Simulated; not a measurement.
```sh
dft run in.yaml --threads 2 --pin off --events-out ev --progress --plain --max-ram 4352MiB
```

```yaml
crystal:
  periodic: [false, false, false]
  atoms:
    - {symbol: C, position_ang: [-0.356671, 0.276099, -0.165491]}
    - {symbol: O, position_ang: [0.623907, -0.034964, 0.824776]}
    - {symbol: S, position_ang: [1.542001, -1.331650, 0.550439]}
    - {symbol: H, position_ang: [-1.064698, -0.548379, -0.267020]}
    - {symbol: H, position_ang: [0.124806, 0.466527, -1.126346]}
    - {symbol: H, position_ang: [-0.869345, 1.172370, 0.183644]}
basis:
  gaussian: {orbitals: def2-TZVPP}
magnetization: {spin_polarized: true, initial_magnetization: 1}
hamiltonian: {xc: {name: B3LYP}, dispersion: d4}
```

What structure does this define?

The molecule is CH3OS. This geometry has Cs symmetry. It is an open-shell species. Coordination: 1 C tetrahedral; 1 O bent.

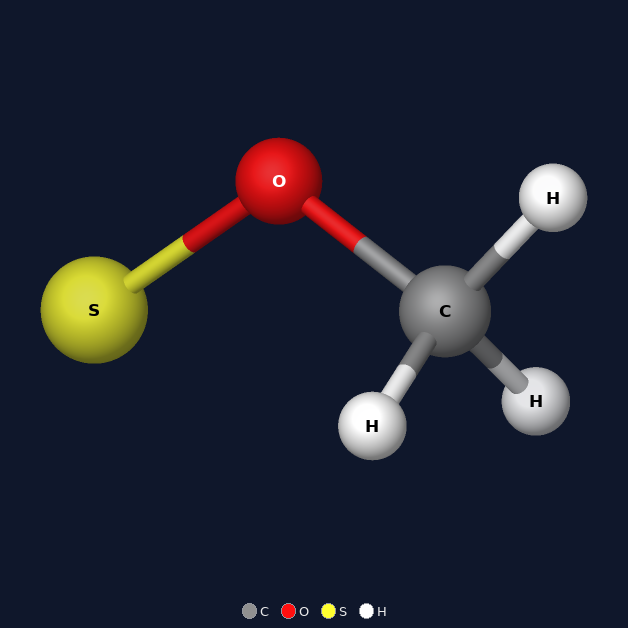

Run time: the B3LYP-D4/def2-TZVPP run behind this (6 atoms in its input) took 3.3 s on 2 threads of Arm Neoverse V2. The host was shared with other jobs. The program was a development build.
